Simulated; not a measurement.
C2H5CuO2

```xyz
10

C     2.2669    0.2356   -2.4688
C    -0.6622   -1.1950    0.6747
Cu    0.6969   -0.1970   -1.0010
O     0.3436   -1.8628    0.3660
O    -0.9459   -0.0817    0.1496
H     3.1927    0.7741   -2.2361
H     2.1907    0.0268   -3.5421
H     1.4160    0.9286   -2.2161
H     2.2979   -0.7404   -1.9340
H    -1.3578   -1.5850    1.4519
```

Geometry: PBE0-D3(BJ)/def2-SVP.

The calculation used isolated molecule in a Gaussian basis; Kohn-Sham density functional theory, functional PBE0.

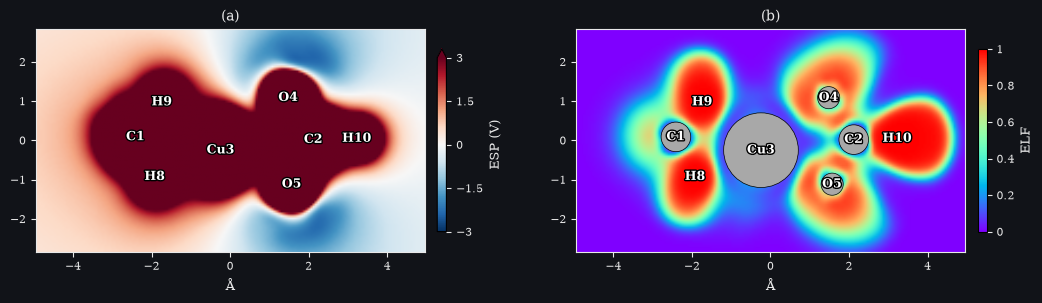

Figure 1. (a) electrostatic potential; (b) electron localisation function on the plane of atoms C1, H9 and Cu3. Grey discs cover the atomic cores in the ELF map.

### What do the fields say about this system?

- Atoms in the plane: C, Cu, O and H.
- C–O (1.25 Å): the ELF peaks at about 0.85 between the atoms: a polar covalent bond.
- Cu–O (2.01 Å): the ELF peaks at about 0.85 in the valence shell of O, 0.6 Å from its nucleus, and is about 0.15 at the midpoint.
- C–Cu (2.19 Å): the ELF peaks at about 0.70 in the valence shell of C, 0.7 Å from its nucleus, and is about 0.20 at the midpoint.
- C–H (1.13 Å): the ELF climbs to about 1 towards the hydrogen, as it does in any bond to H (an ordinary covalent bond to hydrogen).
- Cu–O (2.18 Å): the ELF peaks at about 0.85 in the valence shell of O, 0.6 Å from its nucleus, and is about 0.10 at the midpoint.
- In this plane, outside the dense part of the molecule, the potential is most negative (−2.4 V) near O4.

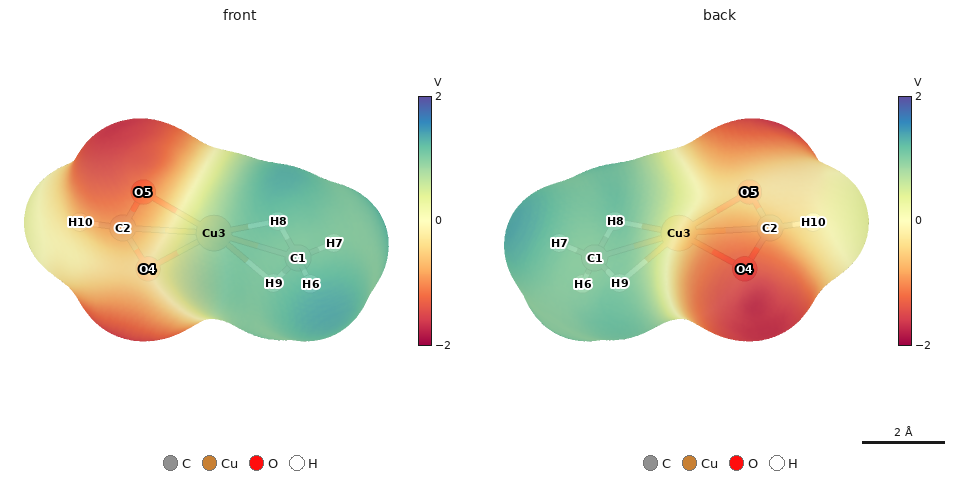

Figure 2. The electrostatic potential painted on the density surface at 0.001 e/bohr³, seen from the front and from behind; red is negative and blue positive.

### Describe the electrostatic potential map.

The most negative region (about −1.7 V, or −39 kcal/mol for a unit charge) lies over O4, the most positive (about +1.3 V, or +30 kcal/mol for a unit charge) over H6 and H7. O4 is a likely acceptor of a hydrogen bond.

### What dipole moment does the calculation give?

Its dipole moment is 4.68 D.

Timing: the run behind this (10 atoms in its input) took 5.7 s of wall time on 2 threads of Intel Xeon 6975P-C (Granite Rapids). The command was `dft run input.yaml --threads 2 --pin off --max-ram 4350MiB --events-out events.jsonl --progress --plain --runs-dir runs`. The host was shared with other jobs. The program was a development build.
